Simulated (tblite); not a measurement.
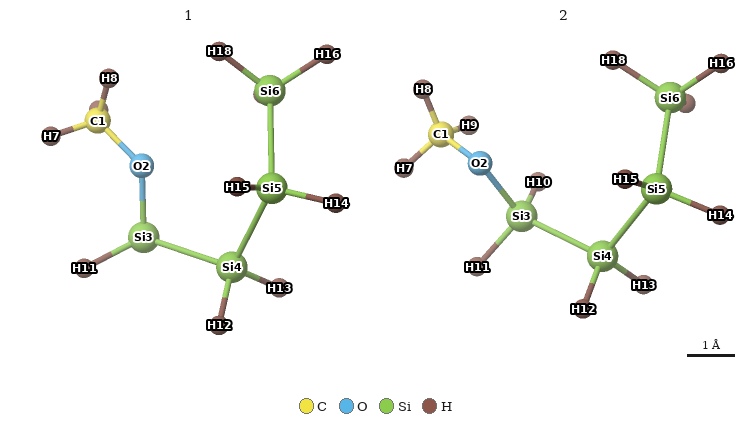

Two geometries of CH12OSi4, drawn at one scale. One is the start of a relaxation, the other its converged end. The picture is a ball-and-stick view, seen at a tilt.

Theory: tblite, GFN2-xTB geometry optimisation, gas phase. 

**Which one is relaxed?**

Structure 1 is the relaxed one. The atom that moves furthest after the best rigid fit is an H atom (1.35 Å). By element the largest moves are H 1.35 Å, O 0.98 Å, C 0.74 Å, Si 0.57 Å. Some distances before and after: Si–Si 2.207 → 2.328 Å, Si–Si 2.194 → 2.293 Å, O–Si 1.725 → 1.635 Å, Si–Si 2.232 → 2.314 Å. Among the angles between lasting bonds that change: C–O–Si 104.3° → 126.6°, O–Si–Si 114.2° → 96.7°, Si–Si–H 110.0° → 119.3°. Among other motions, groups turn about Si–Si by about 45°, Si–Si by about 25°. Over 204 geometry steps the energy falls by 1.002 eV.

A run of the GFN2-xTB geometry optimisation behind this (18 atoms in its input) took 3 s (wall time) on one thread of Arm Neoverse N1, with a peak memory of 0.18 GiB. The host was shared, so the time is rough.
